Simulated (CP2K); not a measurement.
# CH4ClSSn (SMILES [CH3][Sn]([SH])[Cl]): MNDO

What is the vertical doublet–quartet gap of CH4ClSSn at MNDO? 

The results are computed with CP2K 2026.2.

2 further runs of the same task are left out: 1 that didn't finish, 1 set aside as unsound or not needed.

**1. The system as given**

CH4ClSSn: 8 atoms, total charge 0, spin state doublet. As SMILES, `[CH3][Sn]([SH])[Cl]`. Geometry: a GFN2-xTB relaxation, a rough one for these elements and not checked as a minimum. This is one conformer, not always the lowest.

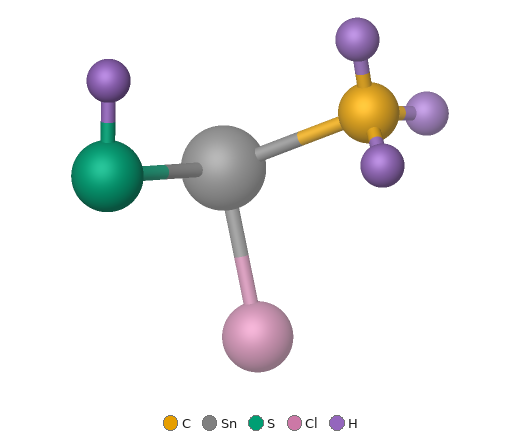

Viewed from a chosen angle; carbon amber, tin grey, sulfur teal, chlorine pink, hydrogen purple.

**2. Energy and gradient at MNDO**

Contents of molecule.xyz:

```xyz
8

C     -1.209190     0.440040    -0.286830
Sn     0.628900    -1.002760    -0.588420
S      1.969450    -0.554120     1.491410
Cl     1.905270     0.149410    -2.222080
H     -0.767390     1.419010    -0.150550
H     -1.812930     0.404250    -1.184690
H     -1.775190     0.133180     0.584600
H      1.061070    -0.989020     2.356560
```

Contents of qs.inp:

```
&GLOBAL
 PROJECT qs
 RUN_TYPE ENERGY_FORCE
 PRINT_LEVEL MEDIUM
&END GLOBAL

&FORCE_EVAL
 METHOD QS
 &DFT
  CHARGE 0
  MULTIPLICITY 2
  UKS T
  # Quickstep
  &QS
   METHOD MNDO
   EPS_DEFAULT 1.0E-10
   &SE
    &COULOMB
     CUTOFF [angstrom] 50
     RC_RANGE [angstrom] 0
    &END COULOMB
    &EXCHANGE
     CUTOFF [angstrom] 50
     RC_RANGE [angstrom] 0
    &END EXCHANGE
   &END SE
  &END QS
  &POISSON
   PERIODIC NONE
   POISSON_SOLVER ANALYTIC
  &END POISSON
  &SCF
   SCF_GUESS ATOMIC
   EPS_SCF 1.0E-07
   MAX_SCF 50
   &OT ON
    MINIMIZER DIIS
    PRECONDITIONER FULL_SINGLE_INVERSE
   &END OT
   &OUTER_SCF
    EPS_SCF 1.0E-07
    MAX_SCF 5
   &END OUTER_SCF
  &END SCF
  &PRINT
   &MOMENTS
    PERIODIC F
    REFERENCE COM
    MAX_MOMENT 1
   &END MOMENTS
   &MO_CUBES
    NLUMO 5
    NHOMO -1
    WRITE_CUBE F
   &END MO_CUBES
   &HIRSHFELD OFF
   &END HIRSHFELD
  &END PRINT
 &END DFT
 &SUBSYS
  &CELL
   ABC [angstrom] 15.8 14.4 16.6
   PERIODIC NONE
  &END CELL
  &TOPOLOGY
   COORD_FILE_NAME molecule.xyz
   COORD_FILE_FORMAT XYZ
   &CENTER_COORDINATES
   &END CENTER_COORDINATES
  &END TOPOLOGY
 &END SUBSYS
 &PRINT
  &FORCES ON
  &END FORCES
 &END PRINT
&END FORCE_EVAL
```

Launch:

```console
$ OMP_NUM_THREADS=1 cp2k.psmp -i qs.inp > qs.out 2>&1
```

What it wrote:

```text
CP2K| version string:                                       CP2K version 2026.2
[...]
 GLOBAL| Method name                                                        CP2K
[...]
 GLOBAL| Run type                                                   ENERGY_FORCE
[...]
                             - Atoms:                                          8
[...]
                             - Spherical basis functions:                     20
[...]
 Number of electrons:                                                         13
[...]
     1 OT DIIS     0.80E-01    0.0     0.17340523       -28.1704822122 -2.82E+01
[...]
     7 OT DIIS     0.80E-01    0.0     0.00000010       -31.7325344164 -1.72E-11
  *** SCF run converged in     7 steps ***
  Core-core repulsion energy [eV]:                           1161.86081012784780
  Core Hamiltonian energy [eV]:                             -1402.06561344185161
  Two-electron integral energy [eV]:                        -1246.56274286570215
  Electronic energy [eV]:                                   -2025.34698487470268
  Total energy [eV]:                                         -863.48617474685477
  Atomic reference energy [eV]:                               863.29517536031426
  Heat of formation [kcal/mol]:                                -4.40455083815122
[...]
 SE_DIPOLE| Moment [Debye]          4.53994597       1.34140414      -1.57028451
 SE_DIPOLE| Derivative [a.u.]       0.00000000       0.00000000       0.00000000
 *** WARNING in qs_scf_post_se.F:140 :: Printing of MO cube files not ***
 *** implemented for Semi-Empirical method.                           ***
 ENERGY| Total FORCE_EVAL ( QS ) energy [hartree]            -31.732534416437680
 FORCES| Atomic forces [hartree/bohr]
 FORCES|   Atom     x               y               z               |f|
 FORCES|      1  8.52836909E-03 -9.04336022E-03 -5.03821356E-03   1.34126448E-02
 FORCES|      2  1.80662720E-02  4.44291853E-02  3.34540810E-02   5.84766468E-02
 FORCES|      3 -4.13226861E-02 -1.71037933E-02 -3.35292591E-02   5.58955754E-02
 FORCES|      4 -1.27733522E-02 -1.32405638E-02  1.72368620E-02   2.52107213E-02
 FORCES|      5  1.35963697E-02  6.66126052E-03  1.12631737E-03   1.51823006E-02
 FORCES|      6 -1.34405399E-03 -6.56596742E-03 -1.14598933E-02   1.32758263E-02
 FORCES|      7  1.03200891E-03 -1.06289253E-02  8.68075516E-03   1.37620712E-02
 FORCES|      8  1.42170726E-02  5.49216427E-03 -1.04706495E-02   1.84911742E-02
 FORCES| Sum    -1.52655666E-16 -2.08166817E-17 -1.38777878E-17
 FORCES| Total atomic force                                       1.54692209E-16
[...]
```

Wall time 1.8 s (1 thread of Arm Neoverse V1, shared host).

**3. The quartet at the same level**

molecule.xyz is that of step 2.

Contents of mol.inp:

```
&GLOBAL
    PROJECT mol
    RUN_TYPE ENERGY_FORCE
    PRINT_LEVEL MEDIUM
&END GLOBAL

&FORCE_EVAL
    METHOD QS
    &DFT
        CHARGE 0
        MULTIPLICITY 4
        LSD T
        &QS
            METHOD MNDO
            EPS_DEFAULT 1.0E-10
            &SE
                &COULOMB
                    CUTOFF [angstrom] 50
                    RC_RANGE [angstrom] 0
                &END COULOMB
                &EXCHANGE
                    CUTOFF [angstrom] 50
                    RC_RANGE [angstrom] 0
                &END EXCHANGE
            &END SE
        &END QS
        &POISSON
            PERIODIC NONE
            POISSON_SOLVER ANALYTIC
        &END POISSON
        &SCF
            SCF_GUESS ATOMIC
            EPS_SCF 1.0E-07
            MAX_SCF 150
            &DIAGONALIZATION
                ALGORITHM STANDARD
            &END DIAGONALIZATION
            &MIXING
                METHOD DIRECT_P_MIXING
                ALPHA 0.4
            &END MIXING
        &END SCF
        &PRINT
            &MOMENTS
                PERIODIC F
                REFERENCE COM
                MAX_MOMENT 1
            &END MOMENTS
            &MO ON
                ENERGIES T
                OCCUPATION_NUMBERS T
                NDIGITS 6
                &EACH
                    QS_SCF 0
                &END EACH
                ADD_LAST NUMERIC
            &END MO
            &HIRSHFELD OFF
            &END HIRSHFELD
        &END PRINT
    &END DFT
    &SUBSYS
        &CELL
            ABC [angstrom] 15.8 14.4 16.6
            PERIODIC NONE
        &END CELL
        &TOPOLOGY
            COORD_FILE_NAME molecule.xyz
            COORD_FILE_FORMAT XYZ
            &CENTER_COORDINATES
            &END CENTER_COORDINATES
        &END TOPOLOGY
    &END SUBSYS
    &PRINT
        &FORCES ON
        &END FORCES
    &END PRINT
&END FORCE_EVAL
```

Launch:

```console
$ OMP_NUM_THREADS=1 cp2k.psmp mol.inp > mol.out
```

What it wrote:

```text
CP2K| version string:                                       CP2K version 2026.2
[...]
 GLOBAL| Method name                                                        CP2K
[...]
 GLOBAL| Run type                                                   ENERGY_FORCE
[...]
                             - Atoms:                                          8
[...]
                             - Spherical basis functions:                     20
[...]
 Number of electrons:                                                         14
[...]
     1 P_Mix/Diag. 0.40E+00    0.0     0.49146565       -27.5010077859 -2.75E+01
[...]
    72 DIIS/Diag.  0.87E-07    0.0     0.00000010       -31.6398734507 -6.04E-14
  *** SCF run converged in    72 steps ***
  Core-core repulsion energy [eV]:                           1161.86081012784780
  Core Hamiltonian energy [eV]:                             -1385.55910867854095
  Two-electron integral energy [eV]:                        -1274.53288618069041
  Electronic energy [eV]:                                   -2022.82555176888604
  Total energy [eV]:                                         -860.96474164103824
  Atomic reference energy [eV]:                               863.29517536031426
  Heat of formation [kcal/mol]:                                53.74108251033213
[...]
 SE_DIPOLE| Moment [Debye]          2.11479932       0.73585881      -5.20387361
 SE_DIPOLE| Derivative [a.u.]       0.00000000       0.00000000       0.00000000
 ENERGY| Total FORCE_EVAL ( QS ) energy [hartree]            -31.639873450743316
 FORCES| Atomic forces [hartree/bohr]
 FORCES|   Atom     x               y               z               |f|
 FORCES|      1 -1.31575477E-03 -5.75982449E-03 -5.02762691E-03   7.75782322E-03
 FORCES|      2 -4.98288097E-03  3.95577168E-02 -5.28262640E-03   4.02187543E-02
 FORCES|      3 -1.32395280E-02 -1.14398630E-02  4.85611858E-03   1.81586744E-02
 FORCES|      4 -1.08999866E-02 -1.36960495E-02  1.38841632E-02   2.23419217E-02
 FORCES|      5  1.55527461E-02  5.14821541E-03  9.93440846E-04   1.64127681E-02
 FORCES|      6 -2.00034811E-04 -7.78445416E-03 -1.21073524E-02   1.43953369E-02
 FORCES|      7  1.92834394E-03 -1.14137495E-02  8.81317140E-03   1.45486831E-02
 FORCES|      8  1.31570950E-02  5.38800851E-03 -6.12928826E-03   1.54825050E-02
 FORCES| Sum    -2.77555756E-17 -3.67761377E-16 -4.71844785E-16
 FORCES| Total atomic force                                       5.98879206E-16
[...]
```

It took 0.38 s on 1 thread of Arm Neoverse V1, shared host.

**4. What came out**

At MNDO:

```
                                          quantity          value
                             doublet: total energy   -31.73253 Eh
                            doublet: dipole moment         4.99 D
doublet: heat of formation at this unrelaxed shape  -4.4 kcal/mol
                 doublet: largest force on an atom     3.007 eV/Å
                             quartet: total energy   -31.63987 Eh
                            quartet: dipole moment         5.67 D
       quartet: HOMO energy (highest over α and β)       -6.53 eV
quartet: heat of formation at this unrelaxed shape  53.7 kcal/mol
                 quartet: largest force on an atom     2.068 eV/Å
  vertical energy of the quartet above the doublet       2.521 eV
```

In words: At this shape the quartet lies 2.52 eV (58 kcal/mol) above the doublet. The largest force (doublet) is 3.01 eV/Å: the shape isn't a stationary point for this species at this level.
